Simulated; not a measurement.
# Nb2H2Pb: what a guessed cell relaxes into

Where does this trial cell of Nb2H2Pb go when cell and atoms are let free?

Computed with an electronic-structure code (DFT PBE, scalar-relativistic, plane waves, PAW, unless a step's input says otherwise).

### 1 The starting structure

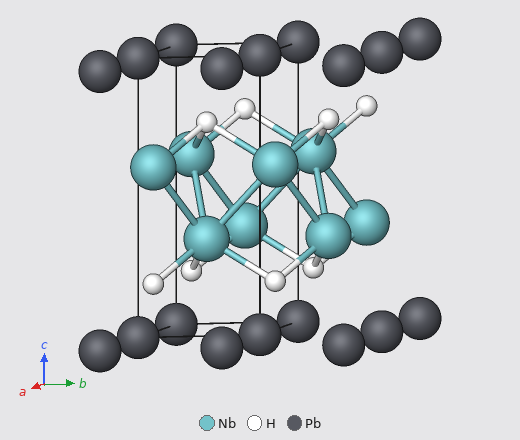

Start, viewed slightly off an axis; niobium teal, hydrogen white, lead dark grey. 2×2×1 cells are drawn. Atoms on the faces are drawn again on the opposite ones.

As a file:

```xyz
5
Lattice="3.4810 0.0000 0.0000 -1.7405 3.0146 0.0000 0.0000 0.0000 7.8508" Properties=species:S:1:pos:R:3 pbc="T T T"
Nb    1.7405    1.0049    5.0051
Nb    0.0000    2.0098    2.8456
H     0.0000    2.0098    6.1235
H     1.7405    1.0049    1.7272
Pb    0.0000    0.0000    0.0000
```

The cell is invented: close-packed metal layers stacked ABC|A, with sites between them filled layer by layer (P-3m1, No. 164). Lengths come from tabulated atomic sizes and are only a guess.

### 2 The guess as it stands, on a coarse mesh

Contents of input.yaml:

```yaml
crystal:
  lattice:
    - [3.48101558, 0.0, 0.0]
    - [-1.74050779, 3.01464793, 0.0]
    - [0.0, 0.0, 7.85077149]
  atoms:
    - { symbol: Nb, position: [0.66666667, 0.33333333, 0.63753283] }
    - { symbol: Nb, position: [0.33333333, 0.66666667, 0.36246717] }
    - { symbol: H, position: [0.33333333, 0.66666667, 0.77999158] }
    - { symbol: H, position: [0.66666667, 0.33333333, 0.22000842] }
    - { symbol: Pb, position: [0.0, 0.0, 0.0] }
basis:
  ecutwfc: 420
kpoints:
  mp_grid: { grid: [6, 6, 2] }
hamiltonian:
  xc: pbe
scf:
  occupations: { method: gaussian, width: 0.1 }
  lower_state_search: "off"
output:
  forces: true
  stress: true
  eigenvalues: true
```

The run is started by

```sh
> dft run input.yaml --threads 1 --pin off --max-ram 2560MiB --backend cpu --events-out ev --progress --plain --runs-dir out
```

Log (excerpt; [...] marks lines left out):

```text
[...]
SCF converged after 6 iterations
Free energy (F): -21040.718221 eV
[...]
E sigma→0 (E₀):  -21040.709538 eV
Entropy (-TS):   -0.017365 eV (-3.473 meV/atom)
Fermi energy:    11.819077 eV
[...]
--- Forces (eV/Å), atoms counted from 1 ---
  atom   1  Nb    -0.00000000     0.00000000    -0.88187363
  atom   2  Nb     0.00000000    -0.00000000     0.88187363
  atom   3  H     -0.00000000     0.00000000    -1.03985586
  atom   4  H      0.00000000    -0.00000000     1.03985586
  atom   5  Pb    -0.00000000     0.00000000     0.00000000
[...]
--- Stress (GPa, compression-positive) ---
      -16.108962      -0.000000      -0.000000
       -0.000000     -16.108962       0.000000
       -0.000000      -0.000000     -11.848179
  P = ⅓ Tr σ = -14.6887 GPa (-146.887 kbar)
--- Band table (eV; the first three rows and the last of 14) ---
  k-point 0: bands = ["-43.2204", "-43.1170", "-19.4236", "-19.1668", "-19.1668", "-19.0223", "-19.0223", "-18.9501", "-5.0984", "-5.0984", "-5.0870", "-4.9073", "-4.9073", "0.8719", "5.3653", "6.8578", "9.7588", "11.5561", "11.5561", "11.6005", "11.6005", "12.2117", "13.2480", "13.4301", [...]
[...]
```

It took 3.6 s on 1 thread of Intel Xeon at 2.50GHz (Skylake/Cascade Lake), shared host; peak memory 0.37 GiB.

Read-out: pressure -14.7 GPa, largest force 1.04 eV/Å, gap on this mesh none (metal). A guess like this is first relaxed loosely on the coarse mesh.

### 3 Coarse relaxation

input.yaml, as its differences from that of step 2:

```diff
@@ -24 +24,6 @@
   eigenvalues: true
+relax:
+  adjacent_minimum: "off"
+  f_tol: 0.04
+  max_steps: 70
+  cell: { stress_tol: 0.4 }
```

The run is started by

```sh
> dft run input.yaml --threads 1 --pin off --max-ram 2560MiB --backend cpu --events-out ev --progress --plain --runs-dir out
```

Log:

```text
Warning: RAYON_NUM_THREADS=1 ignored (pool sized by the plan → 1); use --threads N
Engine: dft, x86_64-unknown-linux-gnu
Pseudopotentials: kind: paw
Pseudopotential: Nb, paw, valence charge 13, recommended cutoff 420 eV (normal), Nb.paw
Pseudopotential: H, paw, valence charge 1, recommended cutoff 420 eV (normal), H.paw
Pseudopotential: Pb, paw, valence charge 14, recommended cutoff 420 eV (normal), Pb.paw
Functional definition: PBE
  parameter kappa = 0.804
  parameter beta = 0.06672455060314922
  exchange = pbe_x(kappa = kappa, mu = beta*pi^2/3)
  correlation = pbe_c(beta = beta)
Crystal: 5 atoms, lattice volume = 82.386 Å³
Basis set: ecut = 420 eV, 1617 PW (Γ), exchange–correlation on 48×48×108 points (8 copies of the dense FFT grid, shifted against one another)
Bands: 26, of which v1, the nominal top of the filled ones, is band 21 counted from 1 (20 counted from 0)
Symmetry: 12 space group operations
Space group: P-3m1 (ITA 164), of the structure as read, at distance tolerance 4.4e-5 Å
k-points: 14 of 72
Non-local potential: Nb, projectors of the file, l = 0: 3, l = 1: 2, l = 2: 2, l = 3: 1
Non-local potential: H, projectors of the file, l = 0: 2, l = 1: 1
Non-local potential: Pb, projectors of the file, l = 0: 2, l = 1: 2, l = 2: 2, l = 3: 2
PAW form: soft (Blöchl's): semilocal exchange-correlation on the pseudo side does not see the compensation charge
PAW one-centre angular grid: Nb, 590 points (default); XC on 64 Gauss nodes
PAW one-centre angular grid: H, 110 points (default); XC on 64 Gauss nodes
PAW one-centre angular grid: Pb, 590 points (default); XC on 64 Gauss nodes
Initial density: superposition of atomic densities (neutral atoms: chi_scale 0, normalization atom), corrected by the library's trained network
Initial wavefunctions: pseudopotential atomic-orbital guess
Functional: x = pbe(κ = 0.804, μ = 0.2195149727645171), c = pbe(β = 0.06672455060314922)
SCF iter   1: F=—  HF=-21040.745371 eV  |F-HF|=—  |Δ(HF+E_count)|=         —  Δρ=9.21e-3  dr2=2.24e-1  ethr=1.77e-3  ⟨swp⟩=5.9  Hψ=1589  notcnv=0
preconditioner: auto → Resta (q_TF=auto, 2.439 Å⁻¹)  ε∞=5.5  [insulator: Δε(μ)=0.189 eV  Ē_g=9.795 eV  σ=0.100 eV  W_gap=0.71  n_scr=24 (ndim 8)  ℏωp=20.9 eV  f_vac=0.000  D(μ)=2.68/eV (n_scr^D=24)  ε∞_Penn≈5.5]
SCF iter   2: F=—  HF=-21040.720434 eV  |F-HF|=—  |Δ(HF+E_count)|=   2.49e-2  Δρ=3.95e-3  dr2=1.72e-2  ethr=5.34e-4  ⟨swp⟩=1.4  Hψ=481  notcnv=0
SCF iter   3: F=—  HF=-21040.718304 eV  |F-HF|=—  |Δ(HF+E_count)|=   2.13e-3  Δρ=1.26e-3  dr2=1.14e-3  ethr=4.09e-5  ⟨swp⟩=2.0  Hψ=419  notcnv=0
SCF iter   4: F=—  HF=-21040.718231 eV  |F-HF|=—  |Δ(HF+E_count)|=   7.30e-5  Δρ=1.74e-4  dr2=2.75e-5  ethr=2.71e-6  ⟨swp⟩=2.0  Hψ=459  notcnv=0
SCF iter   5: F=—  HF=-21040.718221 eV  |F-HF|=—  |Δ(HF+E_count)|=   1.03e-5  Δρ=3.33e-5  dr2=2.65e-6  ethr=6.55e-8  ⟨swp⟩=2.2  Hψ=501  notcnv=0
SCF iter   6: F=-21040.718221 eV  HF=-21040.718221 eV  |F-HF|=1.57e-8  |Δ(HF+E_count)|=   1.13e-7  Δρ=8.24e-6  dr2=6.61e-8  ethr=2.38e-10  ⟨swp⟩=5.7  Hψ=1748  notcnv=0
SCF 1 converged in 6 iterations: F = -21040.718221 eV  dr2 = 6.61e-8
relax step   1: F+E_penalty+E_count = -21040.71822080 eV  Δ(F+E_penalty+E_count) = +0.000e0 eV  max|allowed force component| = 1.040e0 eV/Å  Δτ_max = 0.0000 Å  P = -14.689 GPa  Ω = 82.386 Å³  (6 SCF iters, dr2 threshold 1.00e-7 eV, accepted)
Crystal: 5 atoms, lattice volume = 72.076 Å³
Basis set: ecut = 420 eV, 1417 PW (Γ), exchange–correlation on 48×48×108 points (8 copies of the dense FFT grid, shifted against one another)
Initial density: handed on by an earlier stage of this run
Initial wavefunctions: those handed on with the density
SCF iter   1: F=—  HF=-21042.007002 eV  |F-HF|=—  |Δ(HF+E_count)|=         —  Δρ=2.31e-2  dr2=2.81e0  ethr=3.10e-3  ⟨swp⟩=8.4  Hψ=1784  notcnv=0
preconditioner: auto → Kerker (q_TF=auto, 2.493 Å⁻¹)  [metal: Δε(μ)=0.081 eV  Ē_g=10.004 eV  σ=0.100 eV  W_gap=0.39  n_scr=24 (ndim 8)  ℏωp=22.3 eV  f_vac=0.000  D(μ)=1.72/eV (n_scr^D=4)]
SCF iter   2: F=—  HF=-21041.795179 eV  |F-HF|=—  |Δ(HF+E_count)|=   2.12e-1  Δρ=1.38e-2  dr2=1.27e0  ethr=3.10e-3  ⟨swp⟩=1.1  Hψ=477  notcnv=0  defer=1
SCF iter   3: F=—  HF=-21041.619413 eV  |F-HF|=—  |Δ(HF+E_count)|=   1.76e-1  Δρ=3.41e-3  dr2=2.22e-2  ethr=3.03e-3  ⟨swp⟩=2.2  Hψ=551  notcnv=0  defer=2
SCF iter   4: F=—  HF=-21041.615130 eV  |F-HF|=—  |Δ(HF+E_count)|=   4.28e-3  Δρ=7.28e-4  dr2=9.07e-4  ethr=5.29e-5  ⟨swp⟩=2.2  Hψ=538  notcnv=0  defer=8
SCF iter   5: F=—  HF=-21041.614993 eV  |F-HF|=—  |Δ(HF+E_count)|=   1.37e-4  Δρ=1.82e-4  dr2=2.66e-5  ethr=2.16e-6  ⟨swp⟩=2.1  Hψ=462  notcnv=0  defer=8
SCF iter   6: F=—  HF=-21041.614988 eV  |F-HF|=—  |Δ(HF+E_count)|=   5.47e-6  Δρ=4.01e-5  dr2=1.66e-6  ethr=6.33e-8  ⟨swp⟩=2.4  Hψ=571  notcnv=0  defer=8
SCF iter   7: F=-21041.614988 eV  HF=-21041.614988 eV  |F-HF|=1.70e-8  |Δ(HF+E_count)|=   1.86e-7  Δρ=1.19e-5  dr2=1.04e-7  ethr=1.19e-9  ⟨swp⟩=9.1  Hψ=1759  notcnv=0
SCF 2 converged in 7 iterations: F = -21041.614988 eV  dr2 = 1.04e-7
relax step   2: F+E_penalty+E_count = -21041.61498778 eV  Δ(F+E_penalty+E_count) = -8.968e-1 eV  max|allowed force component| = 8.743e-1 eV/Å  Δτ_max = 0.1293 Å  P = -1.706 GPa  Ω = 72.076 Å³  energy of the carried Pulay correction = +4.007e-3 eV  (7 SCF iters, dr2 threshold 5.00e-7 eV, accepted)
Crystal: 5 atoms, lattice volume = 71.212 Å³
iter 1 solved again at ethr=1.37e-4 eV; its pass at ethr=3.10e-3 eV (dr2=5.77e-2 eV) is discarded
SCF iter   1: F=—  HF=-21041.897609 eV  |F-HF|=—  |Δ(HF+E_count)|=         —  Δρ=9.97e-3  dr2=5.84e-2  ethr=1.37e-4  ⟨swp⟩=1.2  Hψ=2123  notcnv=0
preconditioner: auto → Kerker (q_TF=auto, 2.498 Å⁻¹)  [metal: Δε(μ)=0.051 eV  Ē_g=10.588 eV  σ=0.100 eV  W_gap=0.27  n_scr=24 (ndim 8)  ℏωp=22.4 eV  f_vac=0.000  D(μ)=3.62/eV (n_scr^D=36)]
SCF iter   2: F=—  HF=-21041.890539 eV  |F-HF|=—  |Δ(HF+E_count)|=   7.07e-3  Δρ=6.04e-3  dr2=2.36e-2  ethr=1.37e-4  ⟨swp⟩=1.1  Hψ=365  notcnv=0
SCF iter   3: F=—  HF=-21041.885346 eV  |F-HF|=—  |Δ(HF+E_count)|=   5.19e-3  Δρ=6.58e-4  dr2=3.54e-4  ethr=5.61e-5  ⟨swp⟩=2.0  Hψ=420  notcnv=0
SCF iter   4: F=—  HF=-21041.885339 eV  |F-HF|=—  |Δ(HF+E_count)|=   6.98e-6  Δρ=1.76e-4  dr2=2.26e-5  ethr=8.42e-7  ⟨swp⟩=2.0  Hψ=458  notcnv=0
SCF iter   5: F=—  HF=-21041.885343 eV  |F-HF|=—  |Δ(HF+E_count)|=   4.32e-6  Δρ=3.77e-5  dr2=9.20e-7  ethr=5.38e-8  ⟨swp⟩=2.3  Hψ=498  notcnv=0
SCF iter   6: F=-21041.885343 eV  HF=-21041.885343 eV  |F-HF|=2.24e-8  |Δ(HF+E_count)|=   2.36e-7  Δρ=8.84e-6  dr2=7.05e-8  ethr=1.19e-9  ⟨swp⟩=6.2  Hψ=1519  notcnv=0
SCF 3 converged in 6 iterations: F = -21041.885343 eV  dr2 = 7.05e-8
relax step   3: F+E_penalty+E_count = -21041.88534333 eV  Δ(F+E_penalty+E_count) = -2.704e-1 eV  max|allowed force component| = 4.327e-1 eV/Å  Δτ_max = 0.1956 Å  P = +0.840 GPa  Ω = 71.212 Å³  energy of the carried Pulay correction = +4.368e-3 eV  (6 SCF iters, dr2 threshold 5.00e-7 eV, accepted)
[... 11 lines left out ...]
relax step   4: F+E_penalty+E_count = -21042.03314257 eV  Δ(F+E_penalty+E_count) = -1.478e-1 eV  max|allowed force component| = 3.123e-1 eV/Å  Δτ_max = 0.1922 Å  P = -0.604 GPa  Ω = 72.650 Å³  energy of the carried Pulay correction = +3.770e-3 eV  (6 SCF iters, dr2 threshold 5.00e-7 eV, accepted)
[... 11 lines left out ...]
relax step   5: F+E_penalty+E_count = -21042.20663892 eV  Δ(F+E_penalty+E_count) = -1.735e-1 eV  max|allowed force component| = 3.777e-1 eV/Å  Δτ_max = 0.1981 Å  P = -0.362 GPa  Ω = 73.175 Å³  energy of the carried Pulay correction = +3.555e-3 eV  (6 SCF iters, dr2 threshold 5.00e-7 eV, accepted)
[... 10 lines left out ...]
relax step   6: F+E_penalty+E_count = -21042.39924835 eV  Δ(F+E_penalty+E_count) = -1.926e-1 eV  max|allowed force component| = 3.816e-1 eV/Å  Δτ_max = 0.1973 Å  P = -0.060 GPa  Ω = 73.525 Å³  energy of the carried Pulay correction = +3.412e-3 eV  (6 SCF iters, dr2 threshold 5.00e-7 eV, accepted)
[... 12 lines left out ...]
relax step   7: F+E_penalty+E_count = -21042.47410428 eV  Δ(F+E_penalty+E_count) = -7.486e-2 eV  max|allowed force component| = 4.141e-1 eV/Å  Δτ_max = 0.1961 Å  P = +1.052 GPa  Ω = 73.547 Å³  energy of the carried Pulay correction = +3.403e-3 eV  (6 SCF iters, dr2 threshold 5.00e-7 eV, accepted)
[... 11 lines left out ...]
relax step   8: F+E_penalty+E_count = -21042.47493240 eV  Δ(F+E_penalty+E_count) = -8.281e-4 eV  max|allowed force component| = 4.264e-1 eV/Å  Δτ_max = 0.0137 Å  P = -0.713 GPa  Ω = 74.047 Å³  energy of the carried Pulay correction = +3.200e-3 eV  (6 SCF iters, dr2 threshold 5.00e-7 eV, accepted)
[... 12 lines left out ...]
relax step   9: F+E_penalty+E_count = -21042.49082720 eV  Δ(F+E_penalty+E_count) = -1.589e-2 eV  max|allowed force component| = 2.276e-2 eV/Å  Δτ_max = 0.0210 Å  P = -0.059 GPa  Ω = 73.869 Å³  energy of the carried Pulay correction = +3.272e-3 eV  (6 SCF iters, dr2 threshold 5.00e-7 eV, accepted)
Basis set: ecut = 420 eV, 1427 PW (Γ), exchange–correlation on 48×48×96 points (8 copies of the dense FFT grid, shifted against one another)
Initial wavefunctions: pseudopotential atomic-orbital guess (no wavefunctions were taken with the density)
iter 1 solved again at ethr=1.93e-8 eV; its pass at ethr=3.10e-3 eV (dr2=8.11e-6 eV) is discarded
SCF iter   1: F=—  HF=-21042.487815 eV  |F-HF|=—  |Δ(HF+E_count)|=         —  Δρ=2.36e-4  dr2=4.92e-6  ethr=1.93e-8  ⟨swp⟩=3.9  Hψ=2743  notcnv=0
preconditioner: auto → Resta (q_TF=auto, 2.483 Å⁻¹)  ε∞=5.4  [insulator: Δε(μ)=0.172 eV  Ē_g=10.551 eV  σ=0.100 eV  W_gap=0.59  n_scr=22 (ndim 8)  ℏωp=22.0 eV  f_vac=0.000  D(μ)=2.40/eV (n_scr^D=22)  ε∞_Penn≈5.4]
SCF iter   2: F=—  HF=-21042.487838 eV  |F-HF|=—  |Δ(HF+E_count)|=   2.31e-5  Δρ=1.24e-4  dr2=1.25e-6  ethr=1.17e-8  ⟨swp⟩=2.9  Hψ=631  notcnv=0
SCF iter   3: F=—  HF=-21042.487841 eV  |F-HF|=—  |Δ(HF+E_count)|=   2.50e-6  Δρ=8.32e-6  dr2=7.69e-9  ethr=2.97e-9  ⟨swp⟩=3.0  Hψ=709  notcnv=0
iter 4 did not close the SCF: its close was put off for the readings that it lacked (scf_convergence_deferred on its scf_iter line)
SCF iter   4: F=-21042.487841 eV  HF=-21042.487841 eV  |F-HF|=3.64e-12  |Δ(HF+E_count)|=   2.55e-8  Δρ=6.01e-7  dr2=1.70e-10  ethr=1.83e-11  ⟨swp⟩=2.1  Hψ=517  notcnv=0
iter 5 did not close the SCF: its close was put off for the readings that it lacked (scf_convergence_deferred on its scf_iter line)
SCF iter   5: F=-21042.487841 eV  HF=-21042.487841 eV  |F-HF|=3.64e-12  |Δ(HF+E_count)|=  7.28e-11  Δρ=1.14e-7  dr2=1.03e-11  ethr=1.00e-12  ⟨swp⟩=2.6  Hψ=507  notcnv=0
SCF iter   6: F=-21042.487841 eV  HF=-21042.487841 eV  |F-HF|=0.00e0  |Δ(HF+E_count)|=  7.28e-12  Δρ=2.75e-8  dr2=3.90e-13  ethr=1.00e-12  ⟨swp⟩=2.4  Hψ=969  notcnv=0
SCF 10 converged in 6 iterations: F = -21042.487841 eV  dr2 = 3.90e-13
relax step  10: F+E_penalty+E_count = -21042.48784084 eV  Δ(F+E_penalty+E_count) = +2.986e-3 eV  max|allowed force component| = 2.211e-2 eV/Å  Δτ_max = 0.0000 Å  P = -0.068 GPa  Ω = 73.869 Å³  stress off target by 1.16e-1 GPa  SCF on the basis re-selected at this cell (its energy is not comparable with the rows above)  (6 SCF iters)
basis re-selected at this cell: Δ(F+E_penalty+E_count) = +2.986e-3 eV, ΔP = -0.009 GPa vs the last step (what re-selecting the basis moved, of the pressure what is left beyond the Pulay correction that the steps carried, after the strain that the cell walked since its last selection, with what the two solves' SCF thresholds leave and, on support functions, any second-order correction that the steps lacked; it is no measure of the basis error at this ecutwfc). The dense FFT grid was sized anew with the basis: this SCF ran on 24×24×48 points, the steps before it on 24×24×54, so part of this shift can come from that change (see relax.cell in the input reference). This SCF's stress stands 1.16e-1 GPa from its target on what of the cell is left free (relax.cell.stress_tol is 4.00e-1 GPa) and its largest allowed force component is 2.21e-2 eV/Å (relax.f_tol is 4.00e-2 eV/Å): within both
SCF converged after 6 iterations
Free energy (F): -21042.487841 eV
Harris-Foulkes:  -21042.487841 eV  (|F-HF|=0.00e0)
Internal energy: -21042.475855 eV  (E = F + TS)
E sigma→0 (E₀):  -21042.481848 eV
Entropy (-TS):   -0.011986 eV (-2.397 meV/atom)
Fermi energy:    13.843605 eV
--- Per-component energies (eV) ---
  E_band       = -246.824095
  E_kinetic    = 1107.418793
  E_local      = -2781.368763  (includes V_loc(G=0)·N_el)
  E_nonlocal   = 593.740004
  E_hartree    = 984.685391
  E_xc         = -589.451485
  E_vxc        = -581.437719  (∫ρ·V_xc dr)
  E_paw        = -16555.726110  (= ΣΔE_a)
  E_vpaw       = -554.544823  (= ΣTr[D̂ρ^β])
  E_aug_tail   = -0.002349  (compensation charges beyond the density's cutoff)
  E_ewald      = -3801.771335
  E_smearing   = -0.011986  (= −TS)
  E_closure    = -0.000000  (closes the sum)
  Σ components = -21042.487841   (vs F -21042.487841, Δ=0.00e0)
--- Forces (eV/Å), atoms counted from 1 ---
  atom   1  Nb    -0.00000000    -0.00000000     0.01450686
  atom   2  Nb     0.00000000     0.00000000    -0.01450686
  atom   3  H      0.00000000     0.00000000    -0.02210581
  atom   4  H     -0.00000000    -0.00000000     0.02210581
  atom   5  Pb     0.00000000     0.00000000     0.00000000
  max |Σ_I F_I| component: 5.55e-17 eV/Å
--- Stress (GPa, compression-positive) ---
       -0.044086       0.000000       0.000000
        0.000000      -0.044086      -0.000000
       -0.000000      -0.000000      -0.115580
  P = ⅓ Tr σ = -0.0679 GPa (-0.679 kbar)
--- Band table (eV; the first three rows and the last of 14) ---
  k-point 0: bands = ["-41.4200", "-41.1414", "-17.8544", "-17.4621", "-17.4621", "-17.0813", "-17.0813", "-17.0281", "-3.1954", "-3.1954", "-3.1582", "-2.9713", "-2.9713", "2.8333", "6.0525", "6.3770", "10.5619", "12.2699", "12.2699", "12.2996", "12.2996", "15.4713", "15.5248", "15.5248", "16.7040", "16.7040"]
  k-point 1: bands = ["-41.4200", "-41.1414", "-17.8533", "-17.4620", "-17.4620", "-17.0814", "-17.0814", "-17.0295", "-3.1954", "-3.1954", "-3.1574", "-2.9711", "-2.9711", "3.0445", "5.4011", "6.3744", "11.9389", "12.2159", "12.2159", "12.3122", "12.3122", "15.5193", "15.5193", "15.6918", "16.3071", "16.9670"]
  k-point 2: bands = ["-41.3978", "-41.1520", "-17.8599", "-17.6004", "-17.4997", "-17.1051", "-17.0736", "-16.9816", "-3.2195", "-3.1260", "-3.1013", "-3.0128", "-2.9805", "3.3172", "6.4053", "6.7726", "10.4332", "11.4650", "12.4426", "12.7534", "12.8056", "14.4130", "15.3399", "15.3688", "16.8128", "16.9165"]
  k-point 13: bands = ["-41.2544", "-41.2544", "-17.8787", "-17.8787", "-17.7506", "-17.1237", "-17.0043", "-17.0043", "-3.0904", "-3.0904", "-3.0682", "-3.0682", "-2.9570", "6.6228", "7.5251", "7.5251", "11.0519", "11.0519", "11.1678", "11.3886", "13.8623", "13.8623", "14.7240", "16.1164", "16.1164", "16.3426"]
--- Relaxed structure (9 steps of the walk, 9 accepted, 1 SCFs on fresh bases) ---
  F+E_penalty+E_count = -21042.48784084 eV   max|allowed force component| = 2.211e-2 eV/Å   (the final SCF, on the basis selected at the relaxed cell)
  cell:  # Å, volume = 73.8693 Å³
    - [3.4471340226346694, 1.2839464356375307e-34, -4.257308451013317e-17]
    - [-1.7235670113173347, 2.985305633851266, 2.1286542255066593e-17]
    - [-9.601553054218115e-17, 1.123530847109312e-32, 7.178219306575953]
  atoms:
    - { symbol: Nb, position: [0.6666666666666666, 0.33333333333333337, 0.6290447942342604] }
    - { symbol: Nb, position: [0.33333333333333337, 0.6666666666666667, 0.3709552057657397] }
    - { symbol: H, position: [0.3333333333333333, 0.6666666666666667, 0.6421951949325929] }
    - { symbol: H, position: [0.6666666666666666, 0.33333333333333337, 0.3578048050674071] }
    - { symbol: Pb, position: [-3.8410263306705503e-34, -2.1295244544455145e-35, -7.07078932331246e-19] }
```

Wall time 46 s (1 thread of Intel Xeon at 2.50GHz (Skylake/Cascade Lake), shared host); peak memory 0.39 GiB.

The steps of the relaxation:

| step | energy from step 1 (eV/cell) | largest force component (eV/Å) | pressure (GPa) | volume (Å³) |
| --- | --- | --- | --- | --- |
| 1 | 0.0000 | 1.0399 | -14.69 | 82.39 |
| 2 | -0.8968 | 0.8743 | -1.71 | 72.08 |
| 3 | -1.1671 | 0.4327 | 0.84 | 71.21 |
| 4 | -1.3149 | 0.3123 | -0.60 | 72.65 |
| 5 | -1.4884 | 0.3777 | -0.36 | 73.17 |
| 6 | -1.6810 | 0.3816 | -0.06 | 73.53 |
| 7 | -1.7559 | 0.4141 | 1.05 | 73.55 |
| 8 | -1.7567 | 0.4264 | -0.71 | 74.05 |
| 9 | -1.7726 | 0.0228 | -0.06 | 73.87 |
| 10 | -1.7696 | 0.0221 | -0.07 | 73.87 |

Step 1 is the start. Step 10 repeats the geometry before it on a plane-wave basis chosen anew for that cell, so its energy need not be comparable with the rows above.

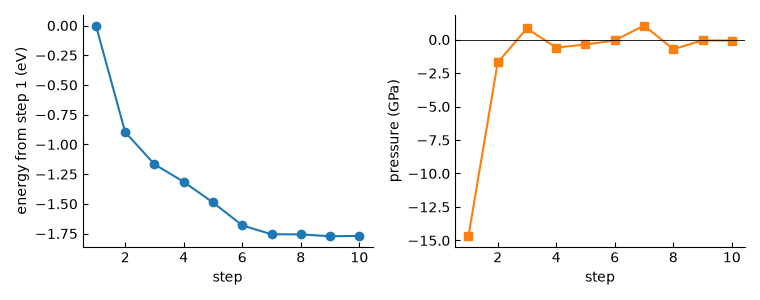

Energy and pressure along the relaxation.

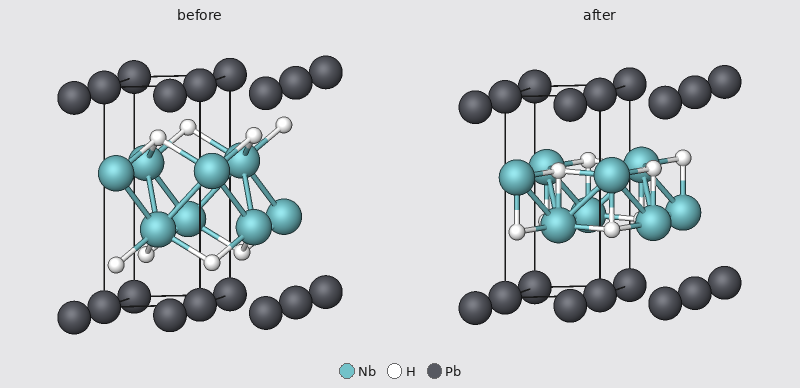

The structure before (left) and after (right) the relaxation, drawn at the same scale.

|  | before | after | change |
| --- | --- | --- | --- |
| a (Å) | 3.481 | 3.447 | -1.0 % |
| b (Å) | 3.481 | 3.447 | -1.0 % |
| c (Å) | 7.851 | 7.178 | -8.6 % |
| volume (Å³/atom) | 16.48 | 14.77 | -10.3 % |
| shortest distance (Å) | 2.300 | 1.947 | -15.3 % |
| space group (0.01 Å) | P-3m1 | P-3m1 | same |

The run keeps the 12 symmetry operations of the start, so it could not have lowered the symmetry.

[end of part 1 of 4]
